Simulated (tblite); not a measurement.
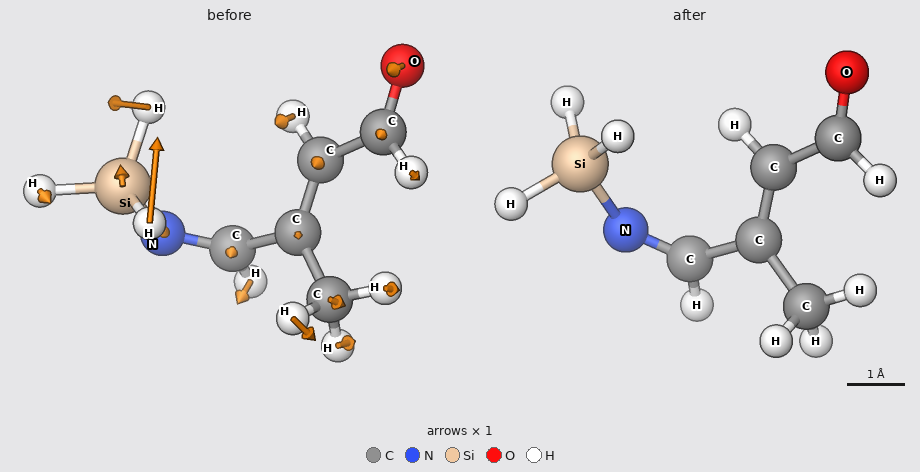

The structure of C₅H₉NOSi before (left) and after (right) a relaxation, at one scale. The orange arrows give the displacements, at their true length.

A ball-and-stick model, seen face on.

Theory: tblite 0.8.0, GFN2-xTB geometry optimisation, gas phase. 

**Summarise the run.**

An H atom moves most after the best rigid fit: 1.56 Å. Largest moves by element: H 1.56 Å, O 0.61 Å, Si 0.43 Å, C 0.41 Å, N 0.25 Å. Near-neighbour distances that change, for instance: N–Si 1.745 → 1.719 Å, C–C 1.498 → 1.476 Å, C–N 1.273 → 1.251 Å, C–O 1.225 → 1.207 Å. Among the angles between lasting bonds that change: C–N–Si 122.9° → 138.7°, N–Si–H 107.8° → 118.5°, N–Si–H 109.2° → 101.6°. Among other motions, groups turn about N–Si by about 40°, C–C by about 30°. The energy falls by 27.3 kJ/mol in 109 geometry steps.

Run time: the GFN2-xTB geometry optimisation behind this (17 atoms in its input) took 1.2 s of wall time on one thread of Arm Neoverse N1, with a peak memory of 0.18 GiB. The host was shared with other jobs, which can slow a run.
